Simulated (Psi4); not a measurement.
**Single-point calculation of GeH$_{2}$S (charge +1)**

- system: GeH$_{2}$S, charge +1, multiplicity 2
- method: CISD/def2-SVP, ROHF, sfX2C (Psi4 1.11)

The run did not end well. The geometry is that of the parent species in another charge or spin state. The geometry comes from this level: PBE0-D4/def2-TZVP.

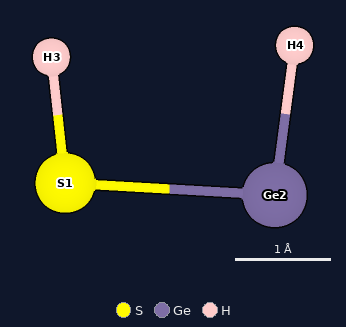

*The structure (ball-and-stick view, seen on its broad side; atoms are numbered from 1 in the order of the input). Sticks mark near contacts.*

The input (job.py):
```python
import psi4

psi4.set_memory(1600000000)
psi4.set_num_threads(1)
psi4.core.set_output_file('psi4.out', False)

with open('geh2s.xyz') as f:
    atoms = ''.join(f.readlines()[2:])
geom = psi4.geometry('1 2\n' + atoms + '')

psi4.set_options({
    'reference': 'rohf',
    'scf_type': 'pk',
    'freeze_core': True,
    'relativistic': 'x2c',
})

energy_value, wavefunction = psi4.energy('cisd/def2-SVP', molecule=geom, return_wfn=True)
print(f'cisd/def2-SVP energy: {energy_value:.10f} Eh')
```

File geh2s.xyz:
```
4
GeH2S
S     -0.443300    -1.201800     0.271700
Ge    -0.841700     0.737900    -0.743600
H      0.779200    -0.962100     0.771200
H      0.561200     1.365900    -0.319400
```

Machine: 1 thread of Intel Xeon (Sapphire Rapids), 192 GiB of memory available, shared host.

Command:
```bash
python job.py
```

Log:
```
Relativistic analytic gradients are not implemented yet, re-routing to finite differences.

   => Loading Basis Set <=

    Name: DEF2-SVP
    Role: ORBITAL
    Keyword: BASIS

         ---------------------------------------------------------
                                   SCF
                             ROHF Reference
                        1 Threads,   1525 MiB Core
         ---------------------------------------------------------

  ==> Geometry <==

    Molecular point group: c1
    Full point group: C1

    Geometry (in Angstrom), charge = 1, multiplicity = 2:

       Center              X                  Y                   Z               Mass
    ------------   -----------------  -----------------  -----------------  -----------------
         S            0.252117954361    -1.354978855810     0.696369708617    31.972071174400
         GE          -0.146282045639     0.584721144190    -0.318930291383    73.921177761000
         H            1.474617954361    -1.115278855810     1.195869708617     1.007825032230
         H            1.256617954361     1.212721144190     0.105269708617     1.007825032230

  Running in c1 symmetry.

  Rotational constants: A =      3.99548  B =      0.14741  C =      0.14216 [cm^-1]
  Rotational constants: A = 119781.55592  B =   4419.09400  C =   4261.86139 [MHz]
  Nuclear repulsion =  147.947927550731919

  Charge       = 1
  Multiplicity = 2
  Electrons    = 49
  Nalpha       = 25
  Nbeta        = 24

  ==> Algorithm <==

  SCF Algorithm Type is PK.
  DIIS enabled.
  MOM disabled.
  Fractional occupation disabled.
  Guess Type is SAD.
  Energy threshold   = 1.00e-08
  Density threshold  = 1.00e-08
  Integral threshold = 1.00e-12

  ==> Primary Basis <==

  Basis Set: DEF2-SVP
    Blend: DEF2-SVP
    Number of shells: 26
    Number of basis functions: 60
    Number of Cartesian functions: 64
    Spherical Harmonics?: true
    Max angular momentum: 2

   => Loading Basis Set <=

    Name: (DEF2-SVP AUX)
    Role: DECON
    Keyword: BASIS_RELATIVISTIC

  ==> Integral Setup <==

  Using in-core PK algorithm.
   Calculation information:
      Number of atoms:                   4
      Number of AO shells:              26
      Number of primitives:             58
      Number of atomic orbitals:        64
      Number of basis functions:        60

      Integral cutoff                 1.00e-12
      Number of threads:                 1

  Performing in-core PK
  Using 3350730 doubles for integral storage.
  We computed 57723 shell quartets total.
  Whereas there are 61776 unique shell quartets.

  ==> DiskJK: Disk-Based J/K Matrices <==

    J tasked:                  Yes
    K tasked:                  Yes
    wK tasked:                  No
    Memory [MiB]:             1144
    Schwarz Cutoff:          1E-12

 OEINTS: Using relativistic (X2C) overlap, kinetic, and potential integrals.
         ------------------------------------------------------------
         Spin-Free X2C Integrals at the One-Electron Level (SFX2C-1e)
         ------------------------------------------------------------

  ==> X2C Options <==

    Computational Basis: DEF2-SVP
    X2C Basis: (DEF2-SVP AUX)
    The X2C Hamiltonian will be computed in the X2C Basis

    Comparing only 60 out of 124 elements of H_Dirac

    The 1-norm of |H_X2C - H_Dirac| is: 399.642407940334

    WARNING: The X2C and Dirac Hamiltonians have substatially different eigenvalues!
             This is probably caused by the recontraction of the basis set.

  Minimum eigenvalue in the overlap matrix is 1.5887529341E-02.
  Reciprocal condition number of the overlap matrix is 4.0912133323E-03.
    Using symmetric orthogonalization.

  ==> Pre-Iterations <==

  SCF Guess: Superposition of Atomic Densities via on-the-fly atomic UHF (no occupation information).

   -------------------------
    Irrep   Nso     Nmo
   -------------------------
     A         60      60
   -------------------------
    Total      60      60
   -------------------------

  ==> Iterations <==

                        Total Energy        Delta E     RMS |[F,P]|

   @ROHF iter SAD: -2487.25419160428282   -2.48725e+03   0.00000e+00
   @ROHF iter   1: -2490.05695707309724   -2.80277e+00   2.57484e-02 DIIS
   @ROHF iter   2: -2490.65387707687569   -5.96920e-01   2.18890e-02 DIIS
   @ROHF iter   3: -2491.43113499873516   -7.77258e-01   1.62946e-03 DIIS
   @ROHF iter   4: -2491.44757605197719   -1.64411e-02   5.84828e-04 DIIS
   @ROHF iter   5: -2491.44997409361895   -2.39804e-03   2.42438e-04 DIIS
   @ROHF iter   6: -2491.45082885296733   -8.54759e-04   1.04528e-04 DIIS
   @ROHF iter   7: -2491.45112720501493   -2.98352e-04   3.34156e-05 DIIS
   @ROHF iter   8: -2491.45116141936660   -3.42144e-05   9.14068e-06 DIIS
   @ROHF iter   9: -2491.45116344949338   -2.03013e-06   3.18924e-06 DIIS
   @ROHF iter  10: -2491.45116360581369   -1.56320e-07   7.97201e-07 DIIS
   @ROHF iter  11: -2491.45116361678447   -1.09708e-08   1.49975e-07 DIIS
   @ROHF iter  12: -2491.45116361711553   -3.31056e-10   3.29381e-08 DIIS
   @ROHF iter  13: -2491.45116361713190   -1.63709e-11   9.12454e-09 DIIS
  Energy and wave function converged.

  ==> Post-Iterations <==

    Orbital Energies [Eh]
    ---------------------

    Doubly Occupied:

       1A   -410.254446     2A    -92.478884     3A    -53.724538
       4A    -47.093472     5A    -47.091546     6A    -47.091093
       7A     -9.256379     8A     -7.690307     9A     -6.897026
      10A     -6.895698    11A     -6.894349    12A     -5.561144
      13A     -5.555917    14A     -5.554369    15A     -1.944936
      16A     -1.943083    17A     -1.940777    18A     -1.937606
      19A     -1.934347    20A     -1.194062    21A     -0.908876
      22A     -0.773287    23A     -0.643388    24A     -0.605587

    Singly Occupied:

      25A     -0.476613

    Virtual:

      26A     -0.216379    27A     -0.101681    28A     -0.054572
      29A      0.016431    30A      0.052419    31A      0.204711
      32A      0.228726    33A      0.230474    34A      0.253134
      35A      0.281388    36A      0.301232    37A      0.379202
      38A      0.404608    39A      0.451838    40A      0.506437
      41A      0.648101    42A      0.653429    43A      0.714990
      44A      0.733183    45A      0.828909    46A      0.854991
      47A      0.859927    48A      1.080918    49A      1.145128
      50A      1.538671    51A      1.581142    52A      1.619058
      53A      1.646771    54A      1.877427    55A      2.290482
      56A      2.449319    57A      2.483753    58A      2.524599
      59A      2.560772    60A      2.685033

    Final Occupation by Irrep:
              A
    DOCC [    24 ]
    SOCC [     1 ]
    NA   [    25 ]
    NB   [    24 ]

  @ROHF Final Energy: -2491.45116361713190

   => Energetics <=

    Nuclear Repulsion Energy =            147.9479275507319187
    One-Electron Energy =               -3746.3904298434918019
    Two-Electron Energy =                1106.9913386756279579
    Total Energy =                      -2491.4511636171318969

Computation Completed

Properties will be evaluated at   0.000000,   0.000000,   0.000000 [a0]

Properties computed using the SCF density matrix

 Multipole Moments:

 ------------------------------------------------------------------------------------
     Multipole            Electronic (a.u.)      Nuclear  (a.u.)        Total (a.u.)
 ------------------------------------------------------------------------------------

 L = 1.  Multiply by 2.5417464519 to convert [e a0] to [Debye]
 Dipole X            :         -3.6622779            3.9383739            0.2760960
 Dipole Y            :          6.3228619           -5.4256735            0.8971883
 Dipole Z            :         -4.4712299            4.2278567           -0.2433732
 Magnitude           :                                                    0.9697455

 ------------------------------------------------------------------------------------

	total time  =          3 seconds =       0.05 minutes
   => Loading Basis Set <=

    Name: (DEF2-SVP AUX)
    Role: DECON
    Keyword: BASIS_RELATIVISTIC

 MINTS: Wrapper to libmints.

   Calculation information:
      Number of threads:                 1
      Number of atoms:                   4
      Number of AO shells:              26
      Number of SO shells:              26
      Number of primitives:             58
      Number of atomic orbitals:        64
      Number of basis functions:        60

      Number of irreps:                  1
      Integral cutoff                 1.00e-12
      Number of functions per irrep: [  60 ]

 OEINTS: Overlap, kinetic, potential, dipole, and quadrupole integrals
         stored in file 35.

      Computing two-electron integrals...done
      Computed 1451997 non-zero two-electron integrals.
        Stored in file 33.

         ---------------------------------------------------------
                          Configuration Interaction
                            (a 'D E T C I' module)

         ---------------------------------------------------------

Warning: iopen=0,opentype!=closed. Making iopen=1

   ==> Parameters <==

    EX LEVEL       =        2      H0 BLOCKSIZE  =     1000
    VAL EX LEVEL   =        0      H0 GUESS SIZE =     1000
    H0COUPLINGSIZE =        0      H0 COUPLING   =       NO
    MAXITER        =       24      NUM PRINT     =       20
    NUM ROOTS      =        1      ICORE         =        1
    PRINT LVL      =        1      FCI           =       NO
    R CONV         = 1.00e-04      MIXED         =      YES
    E CONV         = 1.00e-06      MIXED4        =      YES
    R4S            =       NO      REPL OTF      =       NO
    DIAG METHOD    =      SEM      FOLLOW ROOT   =        0
    PRECONDITIONER = DAVIDSON      UPDATE        = DAVIDSON
    S              =   0.5000      Ms0           =       NO
    GUESS VECTOR   =  H0BLOCK      OPENTYPE      = HIGHSPIN
    COLLAPSE SIZE  =        1      HD AVG        = EVANGELISTI
    MAX NUM VECS   =       25      REF SYM       =     AUTO
    IOPEN        =      YES

    EX ALLOW       =  1  1
    STATE AVERAGE  =  0(1.00)

   ==> CI Orbital and Space information <==

    RAS1 LVL      =       10      A RAS3 MAX    =        2
    RAS1 MIN      =       19      B RAS3 MAX    =        2
    A RAS1 LVL    =       10      RAS4 LVL      =       46
    A RAS1 MIN    =        9      A RAS4 MAX    =        0
    A RAS1 MAX    =       11      B RAS4 MAX    =        0
    B RAS1 LVL    =       10      RAS4 MAX      =        0
    B RAS1 MIN    =        8      A RAS34 MAX   =        2
    B RAS1 MAX    =       10      B RAS34 MAX   =        2
    RAS3 LVL      =       11      RAS34 MAX     =        2
    RAS3 MAX      =        2
   ------------------------------------
               Space    Total     A
   ------------------------------------
                 Nso       60    60
                 Nmo       60    60
               Ndocc       24    24
               Nsocc        1     1
   ------------------------------------
              CI Spaces
   ------------------------------------
        Dropped DOCC       14    14
                RAS1       11    11
                RAS2        0     0
                RAS3       35    35
                RAS4        0     0
      Active (total)       46    46
        Dropped UOCC        0     0
   ------------------------------------

   ==> Setting up CI strings <==

    There are 33111 alpha and 100111 beta strings
    The CI space requires 1205446 (1.21E+06) determinants and 6 blocks

   ==> Transforming CI integrals <==

	Presorting SO-basis two-electron integrals.
	Sorting File: SO Ints (nn|nn) nbuckets = 1
	Constructing frozen core operators
	Starting first half-transformation.
	Sorting half-transformed integrals.
	First half integral transformation complete.
	Starting second half-transformation.
	Two-electron integral transformation complete.

   ==> Starting CI iterations <==

    H0 Block Eigenvalue = -2491.48257998

    Simultaneous Expansion Method (Block Davidson Method)
    Using 1 initial trial vectors

     Iter   Root       Total Energy       Delta E      C RMS
```

What the run reported:

| quantity | value |
| --- | --- |
| outcome | stopped at the time limit |
| wall time | 4 min |
| peak memory | 0.53 GiB |

The run was cut off by its time limit, so the output is incomplete.
